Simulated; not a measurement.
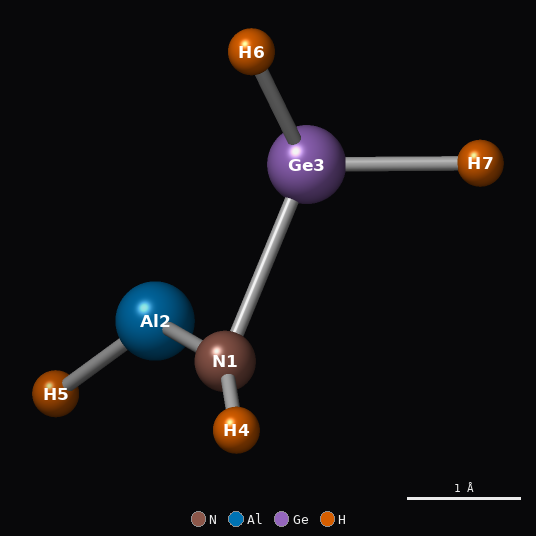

Numbered structure. Computed geometry: PBE0-D4/def2-TZVP optimisation. No frequency run is at hand to confirm it as a minimum.

Give these bond angles: Al2–N1–Ge3, Al2–N1–H4, Ge3–N1–H4, N1–Al2–H5, N1–Ge3–H6, H6–Ge3–H7.

| angle | degrees |
| --- | --- |
| Al2–N1–Ge3 | 79.9 |
| Al2–N1–H4 | 151.4 |
| Ge3–N1–H4 | 128.7 |
| N1–Al2–H5 | 140.4 |
| N1–Ge3–H6 | 112.5 |
| H6–Ge3–H7 | 107.0 |

The PBE0-D4/def2-TZVP relaxation behind this (7 atoms in its input) took 16 s of wall time on 2 threads of Intel Xeon 6975P-C. The host was shared with other jobs. The program was a development build.
